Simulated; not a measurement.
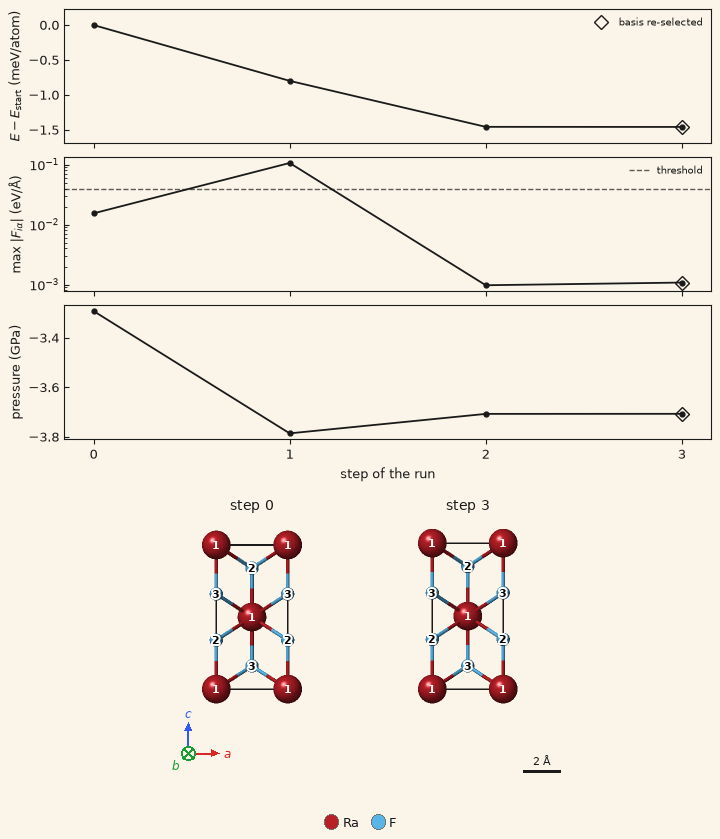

First and last geometry of a relaxation of a crystal of RaF$_{2}$ (built on the MoSi2 type) (coarse preliminary run), with the history of the run. Style: ball-and-stick. Shown: the conventional cell (2 times the calculation's cell), along the b axis. Lengths and directions refer to the drawn axes.

Case: volume 20.712 Å^3/atom.

The calculation used an electronic-structure code, DFT PBE, scalar-relativistic, plane waves, PAW. (plane-wave cutoff 600 eV; k-point mesh 8 × 8 × 8; occupations gaussian; smearing width 0.05 eV; no spin polarisation; cell relaxed at fixed volume; force threshold 0.04 eV/Å; at most 40 steps)

**Did the run converge, and what did it change?**

It converged. The energy falls by 1.5 meV per atom in 2 accepted moves (3 points after the start). The largest force component goes from 0.015 to 0.0011 eV/Å. The pressure goes from −3.29 to −3.71 GPa. At 1 point the geometry stayed and the basis and grid were re-selected for the new cell (energy shift of less than 0.05 meV per atom at most each time). The largest moves relative to the cell, 0.006 Å, are those of F2 and F3. F2 goes along +c. Ra stays in place. The drawn cell changes at constant volume: a = b 3.948 → 3.922 Å (−0.7 %), c 7.973 → 8.078 Å (+1.3 %). Near-neighbour distances that change, for instance: Ra1–F2 2.708 → 2.750 Å, Ra1–F2 (another image) 3.071 → 3.059 Å. The space group stays I4/mmm (No. 139).

```json
{"step": "0", "E − E(0), meV/atom": "0.00", "largest force component, eV/Å": "0.0154", "pressure, GPa": "-3.29", "note": ""}
{"step": "1", "E − E(0), meV/atom": "-0.80", "largest force component, eV/Å": "0.1066", "pressure, GPa": "-3.79", "note": ""}
{"step": "2", "E − E(0), meV/atom": "-1.46", "largest force component, eV/Å": "0.0010", "pressure, GPa": "-3.71", "note": ""}
{"step": "3", "E − E(0), meV/atom": "-1.46", "largest force component, eV/Å": "0.0011", "pressure, GPa": "-3.71", "note": "same geometry, new basis"}
```

Run time: a run of the PBE fixed-volume relaxation behind this (3 atoms in its input) took 24 s on 2 threads (processor not recorded). The program was a development build.
